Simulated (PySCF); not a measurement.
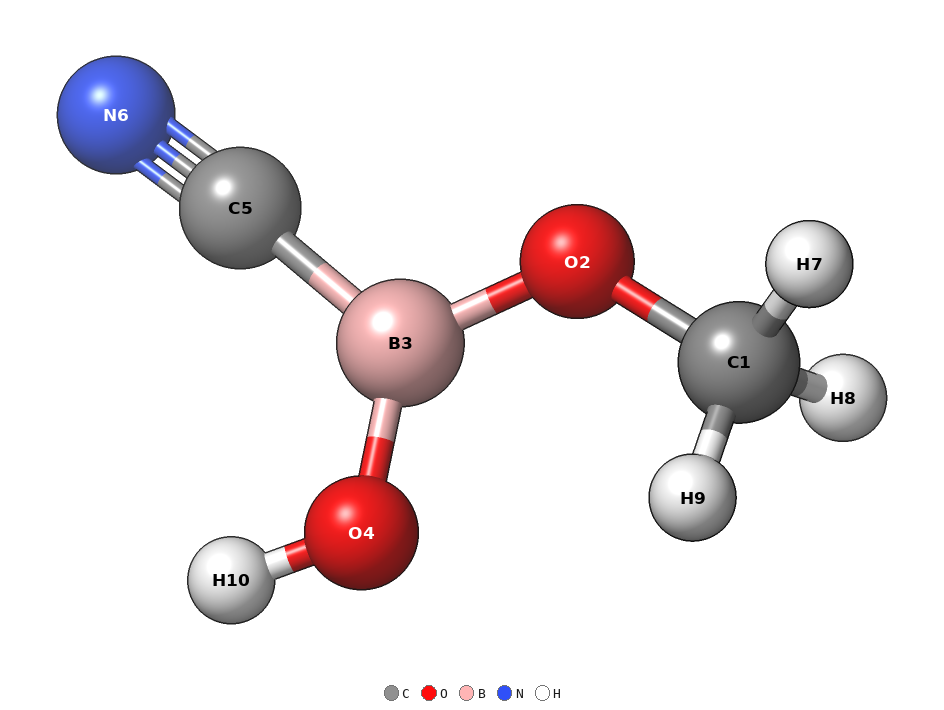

The computed structure is the end point of a GFN2-xTB optimisation. No frequency run is at hand to confirm it as a minimum. Electric field gradients from the ground-state density, B3LYP/pcJ-1 (PySCF 2.14.0), non-relativistic apart from any core potentials.

Give the largest field-gradient component, the quadrupole coupling constant and the asymmetry for 17O at O2 (Q = −25.6 mb), 11B at B3 (Q = 40.59 mb), 17O at O4 (Q = −25.6 mb), 14N at N6 (Q = 20.44 mb), 2H at H7 (Q = 2.86 mb), 2H at H8 (Q = 2.86 mb).

```tsv
atom	V_zz (a.u.)	e²qQ/h (MHz)	η
O2	1.537	−9.24	0.10
B3	0.264	2.52	0.16
O4	1.394	−8.38	0.14
N6	−1.141	−5.48	0.13
H7	0.289	0.194	0.08
H8	0.287	0.193	0.08
```

The geometry is semi-empirical. Around B such bond lengths and angles can be off by a tenth of an ångström or more and by several degrees, and values that hang on the shape move with them.

Timing: the B3LYP/pcJ-1 indirect spin-spin coupling run behind this (10 atoms in its input) took 15 s of wall time on one thread (processor not recorded).
